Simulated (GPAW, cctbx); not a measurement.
# Structure factors of GaAs by PBE, LDA, revPBE and r²SCAN

GaAs, cubic, space group F4̄3m (No. 216), a = 5.771 Å. The same cell was run with PBE, LDA, revPBE and r²SCAN in GPAW, and the bars show how far three structure factors of the conventional cell lie from those by PBE. The geometry is the one relaxed with PBE. Core electrons are frozen as in free atoms, for r²SCAN as in those by PBE.

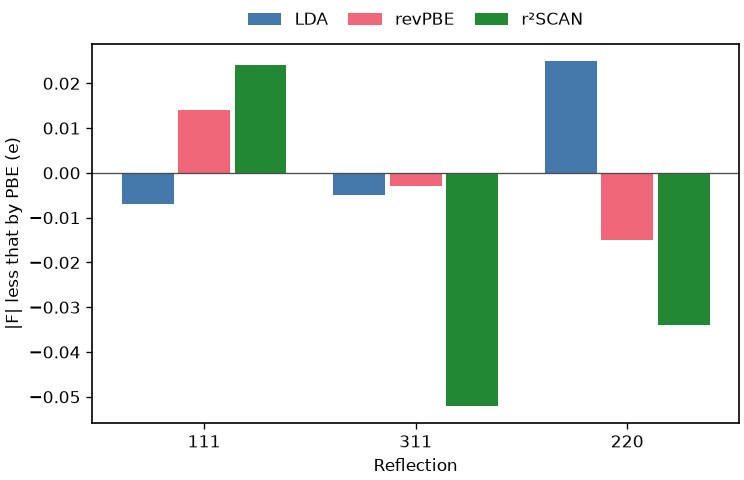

| functional | F(111) (e) | F(311) (e) | F(220) (e) |
| --- | --- | --- | --- |
| PBE | 156.530 | 126.546 | 190.879 |
| LDA | 156.523 | 126.541 | 190.904 |
| revPBE | 156.544 | 126.543 | 190.864 |
| r²SCAN | 156.554 | 126.494 | 190.845 |

The largest difference is −0.052 e, by r²SCAN on 311. For comparison, bonding itself changes |F| of 311 by −0.531 e with PBE, so the choice of functional is a small correction to it.

Values given without a source come from calculations.

Wall times of the underlying runs (GaAs), on shared hosts:

| program | run | level | atoms | k-mesh | cutoff | hardware | runs | wall time |
| --- | --- | --- | --- | --- | --- | --- | --- | --- |
| GPAW | SCF and density | PBE | 2 | 6×6×6 | 450 eV | 4 MPI ranks of Intel Xeon at 2.50GHz (Skylake/Cascade Lake) | 1 | 11 s |
| GPAW | SCF and density | LDA | 2 | 6×6×6 | 450 eV | 4 MPI ranks of Intel Xeon at 2.50GHz (Skylake/Cascade Lake) | 1 | 11 s |
| cctbx | structure factors | – | – | – | – | 1 thread of Intel Xeon at 2.50GHz (Skylake/Cascade Lake) | 3 | 0.69 to 0.75 s each |
| GPAW | SCF and density | revPBE | 2 | 6×6×6 | 450 eV | 4 MPI ranks of Intel Xeon at 2.50GHz (Skylake/Cascade Lake) | 1 | 11 s |
| GPAW | SCF and density | r2SCAN | 2 | 6×6×6 | 450 eV | 4 MPI ranks of Intel Xeon at 2.50GHz (Skylake/Cascade Lake) | 1 | 15 s |

Each time is that of one step. Some steps read the files of earlier runs, which need not all be listed here.
